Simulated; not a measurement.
C₂H₇AlS: molecular dynamics (part 6 of 6)

Continued. System: C₂H₇AlS. Method: UKS BHLYP-D4/STO-3G. It belongs to a series of runs on one base structure; here: dynamics from the start.

Geometry of the input (Å):
```
C  -0.5286  1.5744  0.0854
S  1.0061  0.6187  -0.0369
C  0.3697  -0.8780  -0.9636
Al 0.3967  -1.4791  0.8264
H  -0.3484  2.4459  0.7173
H  -1.3368  0.9865  0.5269
H  -0.8470  1.9217  -0.9002
H  1.1295  -1.1686  -1.6870
H  -0.5437  -0.6069  -1.4890
H  1.6077  -2.1797  1.3164
H  -0.8397  -1.2921  1.6248
```

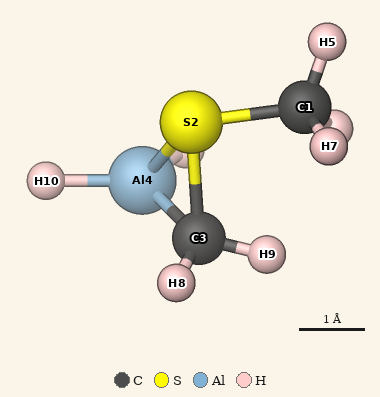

Figure 1. The geometry at step 267 of the log (ball-and-stick view, seen at a tilt; atoms are numbered from 1 in the order of the input).

## Trajectory as extended XYZ, continued
```
11
Properties=species:S:1:pos:R:3:forces:R:3 step=241 time_fs=120.5 energy=-19394.45282 temperature=422.2
C    -0.5098    1.6819   -0.0808    0.5031  -1.3143  -0.1567
S     0.9714    0.5721    0.0546   -0.6006   2.4803  -0.1281
C     0.2949   -0.7773   -0.9265   -0.6194  -1.7177  -1.2373
Al    0.4565   -1.5348    0.7952    0.3310  -0.4410   1.1318
H    -0.2487    2.5626    0.4930   -0.6736   0.3848   0.3110
H    -1.4322    1.1522    0.2302    0.6612   0.5734   0.5896
H    -0.7089    1.9490   -1.1245    0.5675   0.1452   0.0407
H     1.0024   -1.0042   -1.7665   -1.4285   0.1786   0.6805
H    -0.7649   -0.5439   -1.2056    1.6044  -0.1757  -0.4044
H     1.7957   -2.1645    1.1277   -0.7247   0.2030  -0.1136
H    -0.6501   -1.3517    1.8182    0.3797  -0.3166  -0.7136
11
Properties=species:S:1:pos:R:3:forces:R:3 step=246 time_fs=123.0 energy=-19394.36186 temperature=361.5
C    -0.4970    1.6821   -0.0944   -0.2395  -2.3751   0.7118
S     0.9660    0.5679    0.0612    0.2307   2.5492  -0.0960
C     0.2984   -0.7708   -0.9358   -3.6169  -0.5576   3.1182
Al    0.4578   -1.5315    0.7952    0.2726  -0.1822   0.2345
H    -0.3290    2.5638    0.4861   -0.1467   0.7886   0.6482
H    -1.4053    1.1109    0.2251    0.8208   0.9164   0.1389
H    -0.6692    1.9407   -1.1216    0.2318   0.3300  -0.8495
H     0.9059   -1.0412   -1.7095    1.4652  -0.5890  -2.9154
H    -0.7555   -0.4905   -1.1320    1.2090  -0.5125  -0.9169
H     1.7876   -2.1267    1.0592   -0.0030  -0.1738   0.1504
H    -0.5992   -1.3940    1.8266   -0.2240  -0.1939  -0.2241
11
Properties=species:S:1:pos:R:3:forces:R:3 step=250 time_fs=125.0 energy=-19394.43178 temperature=431.3
C    -0.4871    1.6745   -0.1032    0.5417   0.1543   0.6997
S     0.9619    0.5680    0.0665    0.9363   2.3955  -0.0688
C     0.2903   -0.7684   -0.9346   -0.2562  -1.6981   1.9086
Al    0.4593   -1.5291    0.7957    0.2278  -0.0494  -0.4583
H    -0.4024    2.5942    0.5051    0.1678  -0.5880  -0.2972
H    -1.3512    1.1136    0.2292   -0.5698   0.0678   0.1127
H    -0.6254    1.9466   -1.1495    0.0628   0.0532  -0.0535
H     0.8697   -1.0891   -1.7622    0.4162   0.1816  -1.0877
H    -0.6991   -0.4663   -1.1103   -1.3838   0.0401  -1.3740
H     1.7785   -2.1021    1.0091    0.6168  -0.4574   0.3191
H    -0.5655   -1.4374    1.8223   -0.7596  -0.0996   0.2995
11
Properties=species:S:1:pos:R:3:forces:R:3 step=254 time_fs=127.0 energy=-19394.28642 temperature=321.8
C    -0.4755    1.6670   -0.1100    0.6355   1.8797   0.2031
S     0.9588    0.5710    0.0718    1.4756   2.1049  -0.0581
C     0.2807   -0.7714   -0.9275    1.3962  -2.6703  -1.1368
Al    0.4612   -1.5268    0.7957    0.2799  -0.2288  -0.4288
H    -0.4698    2.6053    0.5146    0.6728  -1.1729  -0.7654
H    -1.3168    1.1195    0.2374   -1.4574  -0.5927  -0.0377
H    -0.5786    1.9546   -1.1795   -0.1330  -0.2659   0.8824
H     0.8493   -1.1301   -1.8557   -0.9286   1.2767   1.8140
H    -0.6879   -0.4414   -1.1394   -1.7570   0.1544  -1.1710
H     1.7909   -2.0937    0.9700    0.5777  -0.4249   0.3526
H    -0.5589   -1.4855    1.8280   -0.7617  -0.0603   0.3456
11
Properties=species:S:1:pos:R:3:forces:R:3 step=258 time_fs=129.0 energy=-19394.33852 temperature=376.2
C    -0.4621    1.6647   -0.1161   -1.0024   0.5202   0.4633
S     0.9574    0.5766    0.0770    1.6847   1.5883  -0.1651
C     0.2742   -0.7825   -0.9236   -1.4290  -1.3767  -2.5075
Al    0.4635   -1.5249    0.7951    0.3484  -0.6458   0.2264
H    -0.5128    2.5762    0.4981    1.0257  -0.2052  -0.1668
H    -1.3312    1.1070    0.2422   -0.3526  -0.0130  -0.7491
H    -0.5362    1.9536   -1.1800   -0.3465  -0.2251   0.6127
H     0.7985   -1.1263   -1.8891   -0.4549   1.1949   2.1209
H    -0.7344   -0.4137   -1.2108    0.8063  -0.7057   0.0167
H     1.8238   -2.1008    0.9436   -0.0768  -0.1160   0.2990
H    -0.5798   -1.5368    1.8454   -0.2030  -0.0161  -0.1504
11
Properties=species:S:1:pos:R:3:forces:R:3 step=263 time_fs=131.5 energy=-19394.27096 temperature=335.3
C    -0.4499    1.6629   -0.1216   -2.2914  -1.7633   0.9324
S     0.9585    0.5862    0.0834    1.4480   0.5908  -0.4743
C     0.2587   -0.8020   -0.9284   -3.8631   0.8488   0.0499
Al    0.4671   -1.5237    0.7948    0.3053  -1.0290   0.7742
H    -0.5135    2.5367    0.4745    0.9333   1.3164   0.9144
H    -1.3638    1.0931    0.2075    0.8155   0.6249  -1.0157
H    -0.5011    1.9429   -1.1559   -0.4358   0.2061  -0.7414
H     0.7218   -1.0651   -1.8363    1.8707  -0.2178  -1.0405
H    -0.7524   -0.4157   -1.2973    1.5145  -0.8981   1.0841
H     1.8590   -2.1148    0.9260   -0.7576   0.2174   0.2346
H    -0.6148   -1.6023    1.8570    0.4605   0.1038  -0.7177
11
Properties=species:S:1:pos:R:3:forces:R:3 step=267 time_fs=133.5 energy=-19394.41390 temperature=469.5
C    -0.4477    1.6565   -0.1228   -1.5717  -0.1223   0.7036
S     0.9614    0.5950    0.0880    0.9887  -0.2545  -0.7042
C     0.2335   -0.8158   -0.9333   -1.6507   0.7932   1.4417
Al    0.4706   -1.5244    0.7958    0.1684  -1.0193   0.5967
H    -0.4736    2.5507    0.4873    0.6032   0.2965   0.2783
H    -1.3622    1.1048    0.1378    0.1260   0.1991  -0.2923
H    -0.4905    1.9409   -1.1602   -0.2512   0.3197  -0.5780
H     0.7288   -1.0174   -1.8209    2.3931  -0.6646  -1.6741
H    -0.7088   -0.4535   -1.3269   -0.6186   0.0333   0.6860
H     1.8583   -2.1184    0.9221   -0.6900   0.2274   0.2226
H    -0.6264   -1.6516    1.8382    0.5028   0.1915  -0.6803
11
Properties=species:S:1:pos:R:3:forces:R:3 step=271 time_fs=135.5 energy=-19394.43337 temperature=505.2
C    -0.4503    1.6497   -0.1221    0.0329   2.4401  -0.2989
S     0.9655    0.6036    0.0918    0.3854  -0.9045  -0.8472
C     0.2035   -0.8277   -0.9345    3.4153  -0.3841  -0.4451
Al    0.4744   -1.5265    0.7975   -0.0322  -0.7077   0.0138
H    -0.4105    2.5755    0.5103   -0.0128  -1.0945  -0.6271
H    -1.3578    1.1234    0.0561   -1.1244  -0.4993   0.6049
H    -0.4891    1.9504   -1.1839    0.0529   0.1678   0.5367
H     0.8181   -0.9916   -1.8569   -0.0325  -0.2005   1.3835
H    -0.6891   -0.4904   -1.3331   -2.6764   0.9733  -0.3726
H     1.8326   -2.1140    0.9269   -0.0695   0.0038   0.2419
H    -0.6204   -1.6947    1.7942    0.0613   0.2056  -0.1899
11
Properties=species:S:1:pos:R:3:forces:R:3 step=275 time_fs=137.5 energy=-19394.33199 temperature=434.3
C    -0.4534    1.6500   -0.1222   -0.0440   2.1724  -0.9155
S     0.9701    0.6114    0.0947   -0.2198  -1.3406  -0.9412
C     0.1823   -0.8404   -0.9370    3.3502   0.3135  -1.8858
Al    0.4782   -1.5297    0.7994   -0.2143  -0.2452  -0.6631
H    -0.3468    2.5635    0.5129   -0.6067  -0.9317  -0.5062
H    -1.3901    1.1269   -0.0056   -0.4782  -0.0962   0.9433
H    -0.4860    1.9669   -1.1900    0.2591   0.1228   0.8624
H     0.9107   -0.9744   -1.8482   -1.7650  -0.1094   2.2951
H    -0.7565   -0.4964   -1.3479   -0.3945   0.2393   0.1148
H     1.8042   -2.1095    0.9411    0.6726  -0.2738   0.2674
H    -0.6124   -1.7308    1.7425   -0.5594   0.1489   0.4288
11
Properties=species:S:1:pos:R:3:forces:R:3 step=280 time_fs=140.0 energy=-19394.20967 temperature=346.9
C    -0.4582    1.6586   -0.1263   -1.1666  -0.6804  -0.8503
S     0.9756    0.6189    0.0967   -0.9052  -1.6648  -1.0581
C     0.1691   -0.8547   -0.9477    0.2299   1.5612  -0.0149
Al    0.4825   -1.5342    0.8003   -0.3362  -0.0640  -0.8956
H    -0.2979    2.5097    0.4972   -0.7943   0.9410   0.8161
H    -1.4471    1.1314   -0.0343    1.2098   0.7818   0.8841
H    -0.4687    1.9962   -1.1589    0.2249   0.3422  -0.2553
H     0.9413   -0.9607   -1.7284   -0.9264  -0.4403  -0.1223
H    -0.8522   -0.4950   -1.3577    2.4073  -0.6938   0.7162
H     1.8030   -2.1179    0.9733    0.6934  -0.2357   0.2055
H    -0.6318   -1.7687    1.6992   -0.6366   0.1527   0.5747
11
Properties=species:S:1:pos:R:3:forces:R:3 step=284 time_fs=142.0 energy=-19394.12538 temperature=286.4
C    -0.4656    1.6646   -0.1326   -0.2966  -0.5541   0.0627
S     0.9789    0.6228    0.0970   -1.3814  -1.7602  -1.1758
C     0.1601   -0.8612   -0.9567   -1.0726   1.6668   3.5778
Al    0.4856   -1.5381    0.7998   -0.4292  -0.3827  -0.4518
H    -0.2921    2.4959    0.5121   -0.7881   1.0223   0.8427
H    -1.4506    1.1638   -0.0194    0.8421   0.4387   0.6311
H    -0.4450    2.0337   -1.1395    0.0265   0.3775  -0.8524
H     0.9275   -0.9679   -1.6300    1.4834  -0.8308  -2.9689
H    -0.8404   -0.5191   -1.3385    1.6432  -0.3752   0.1497
H     1.8307   -2.1345    1.0086   -0.0445   0.1126   0.0471
H    -0.6738   -1.7927    1.6875    0.0173   0.2851   0.1379
11
Properties=species:S:1:pos:R:3:forces:R:3 step=288 time_fs=144.0 energy=-19394.16599 temperature=331.0
C    -0.4738    1.6696   -0.1389    1.8661   2.0416   0.7502
S     0.9805    0.6247    0.0957   -1.7420  -1.6707  -1.2993
C     0.1495   -0.8628   -0.9552    4.0036   0.2464   3.7839
Al    0.4881   -1.5425    0.7985   -0.5567  -0.7208   0.1194
H    -0.3166    2.5166    0.5558   -0.7209  -0.3150  -0.3513
H    -1.4258    1.2114    0.0200   -0.7747  -0.5819   0.3310
H    -0.4202    2.0848   -1.1478   -0.2916  -0.1034  -0.0324
H     0.9562   -1.0050   -1.6297    0.0275  -0.5502  -1.7158
H    -0.7740   -0.5549   -1.3158   -1.7771   0.8473  -1.2078
H     1.8576   -2.1473    1.0462   -0.6882   0.4015  -0.1226
H    -0.7159   -1.8061    1.6811    0.6541   0.4051  -0.2554
```

## Summary

```tsv
quantity	value
outcome	finished
mean temperature over the second half	371 K
trajectory	288 steps, 144 fs
ensemble	nvt_nose_hoover
temperature in the input	400.0 K
time step	0.5 fs
potential energy (last step)	−19394.1661 eV
mean-field energy (last step)	−19393.8557 eV
largest force (length of the vector) (last step)	5.514 eV/Å
wall time	14 min
peak memory	0.13 GiB
```

So short a trajectory is not equilibrated.

Hardware: one thread of Arm Neoverse V1. The host was shared, and the program was a development build.
